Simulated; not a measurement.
# CH$_{3}$Cl$_{3}$Si: frequency calculation

CH$_{3}$Cl$_{3}$Si, computed with HF/LANL2DZ, RHF, core potentials LANL2DZ.

The geometry was optimised with HF/LANL2DZ. Figures and captions count atoms from 1; the log counts them from 0 in places.

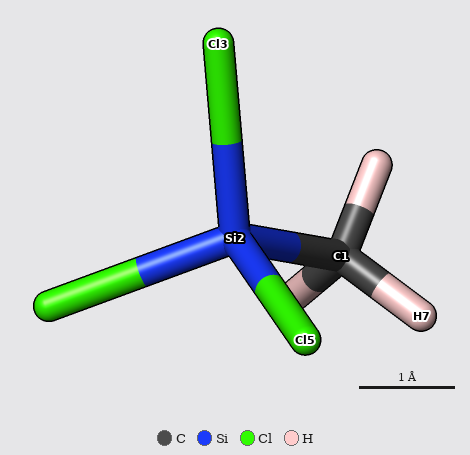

**Figure 1.** The input geometry (stick view, seen at a tilt; atoms are numbered from 1 in the order of the input). Bond lengths as drawn: Cl–Si 2.14 Å, C–H 1.08 Å and C–Si 1.87 Å.

The input
```yaml
crystal:
  periodic: [false, false, false]
  atoms:
    - {symbol: C, position_ang: [-0.753286, -0.288556, 0.708885]}
    - {symbol: Si, position_ang: [0.565388, 0.196669, -0.525409]}
    - {symbol: Cl, position_ang: [2.354303, -0.936407, -0.236874]}
    - {symbol: Cl, position_ang: [-0.090140, -0.133064, -2.532618]}
    - {symbol: Cl, position_ang: [1.075407, 2.264193, -0.344980]}
    - {symbol: H, position_ang: [-0.387956, -1.066033, 1.366419]}
    - {symbol: H, position_ang: [-1.039185, 0.563353, 1.311213]}
    - {symbol: H, position_ang: [-1.632433, -0.657255, 0.197564]}
basis:
  gaussian:
    orbitals: LANL2DZ.json
phonons: {}
hamiltonian:
  xc: hf
```

Machine: 1 thread of Arm Neoverse V2, 24 GiB of memory available, shared host.

Run as:
```bash
dft run input.yaml --threads 1 --pin off --max-ram 2610MiB --events-out events.jsonl --progress --plain --runs-dir runs
```

The program's output
```
Functional definition: HF
  name "HF"
  exchange = exact_x
  correlation = 0
750 factors; integrals over basis functions are off by at most 2.9e-4 eV
mean field evaluation 1: about -2381.1145 eV, gradient 2.4e1 eV
mean field evaluation 2: about -2381.1168 eV, gradient 2.4e1 eV
mean field evaluation 4: about -2383.1743 eV, gradient 1.4e0 eV
mean field evaluation 8: about -2383.1846 eV, gradient 4.5e-4 eV
mean field -2383.18464660 eV, -87.5804203819 hartree, gradient 8.9e-6 eV, S^2 0.000000; 0 other end points of the search recorded, 0 dependent functions left out
the calculation of the forces begins
reference -2383.18464660 eV, -87.5804203819 hartree; 17, 17 occupied and 30, 30 virtual orbitals, 750 factors
these checks for a lower state are left out or cut short: stability, starts, cluster_reference, orbital_swaps, neighbouring_geometries, increment
750 factors; integrals over basis functions are off by at most 2.9e-4 eV
mean field evaluation 16: about -2383.1845 eV, gradient 2.5e-6 eV
mean field -2383.18449011 eV, -87.5804146311 hartree, gradient 2.6e-6 eV, S^2 0.000000; 0 other end points of the search recorded, 0 dependent functions left out
[... from here on the field's lines of each further geometry are left out, up to the last ...]
the calculation of the forces begins
reference -2383.18460742 eV, -87.5804189422 hartree; 17, 17 occupied and 30, 30 virtual orbitals, 750 factors
these checks for a lower state are left out or cut short: stability, starts, cluster_reference, orbital_swaps, neighbouring_geometries, increment
750 factors; integrals over basis functions are off by at most 2.9e-4 eV
mean field -2383.18460698 eV, -87.5804189260 hartree, gradient 1.3e-6 eV, S^2 0.000000; 0 other end points of the search recorded, 0 dependent functions left out
the calculation of the forces begins
reference -2383.18460698 eV, -87.5804189260 hartree; 17, 17 occupied and 30, 30 virtual orbitals, 750 factors
WARN: phonons: modes at or below zero, which the zero-point energy, F, S and C_V leave out: 1, the lowest at -202.21 cm⁻¹. A minimum has none, and a first-order saddle one
Total energy: -2383.18464660 eV, -87.5804203819 hartree
Atom 0 at    -0.753286    -0.288556     0.708885 Å, force     0.000033    -0.000004    -0.000052 eV/Å
Atom 1 at     0.565388     0.196669    -0.525409 Å, force    -0.000080    -0.000032     0.000084 eV/Å
Atom 2 at     2.354303    -0.936407    -0.236874 Å, force     0.000019     0.000047    -0.000078 eV/Å
Atom 3 at    -0.090140    -0.133064    -2.532618 Å, force     0.000080     0.000042    -0.000018 eV/Å
Atom 4 at     1.075407     2.264193    -0.344980 Å, force     0.000064    -0.000027    -0.000062 eV/Å
Atom 5 at    -0.387956    -1.066033     1.366419 Å, force    -0.000072     0.000046     0.000025 eV/Å
Atom 6 at    -1.039185     0.563353     1.311213 Å, force    -0.000052    -0.000054     0.000017 eV/Å
Atom 7 at    -1.632433    -0.657255     0.197564 Å, force     0.000009    -0.000018     0.000084 eV/Å
Dipole moment:    -0.580048    -0.213437     0.542930 e Å
Vibrations: -202.21 154.87 154.87 223.36 227.26 227.26 418.98 552.12 552.12 783.72 984.68 984.69 1501.54 1594.73 1594.74 3221.89 3329.57 3329.58 cm⁻¹, zero-point energy 1.229673 eV
```

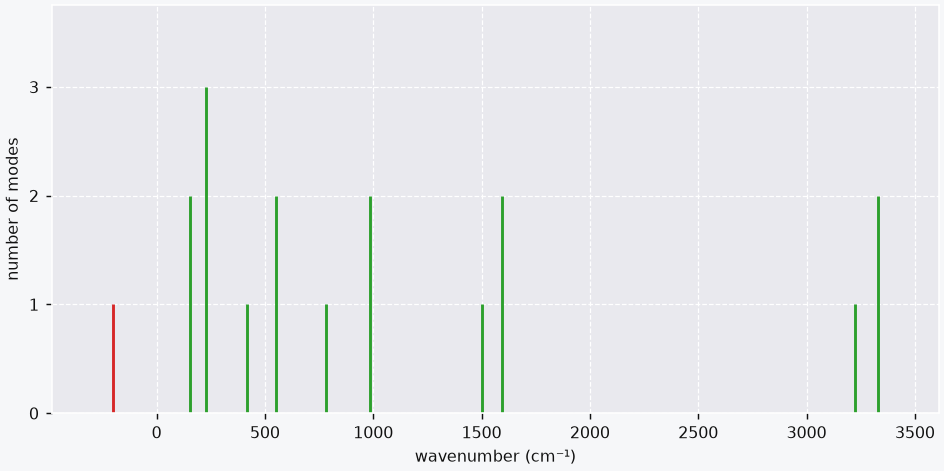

**Figure 2.** Harmonic vibrational wavenumbers from the force constants; neighbouring modes closer than 16 cm⁻¹ are counted in one stick, and imaginary ones are drawn at negative wavenumbers. 18 modes from 202i to 3330 cm⁻¹, 1 imaginary beyond 8i (202i cm⁻¹): a first-order saddle point, if the geometry is stationary.

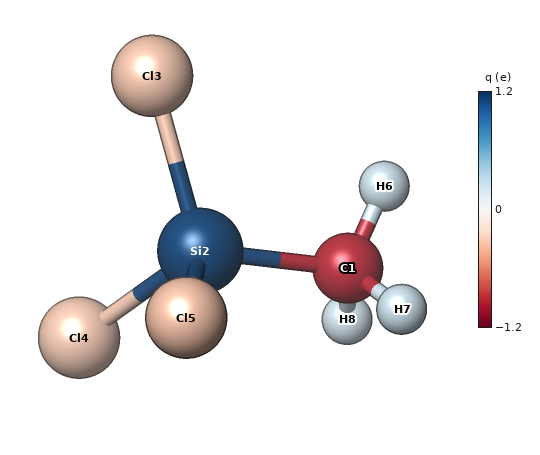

**Figure 3.** Mulliken charges, as the colour of each atom (ball-and-stick view, seen at a tilt; atoms are numbered from 1 in the order of the input). By element: C −0.93, Si +1.13, Cl −0.32 and H +0.26 e.

Results in brief

| quantity | value |
| --- | --- |
| outcome | converged |
| total energy | −87.580420 hartree |
| basis functions | 47 |
| largest force | 0.000 eV/Å |
| zero-point energy | 0.045190 hartree |
| dipole moment | 3.95 D |
| wavenumbers, lowest and highest | 202i and 3330 cm⁻¹ |
| wall time | 21 s |
| peak memory | 0.091 GiB |
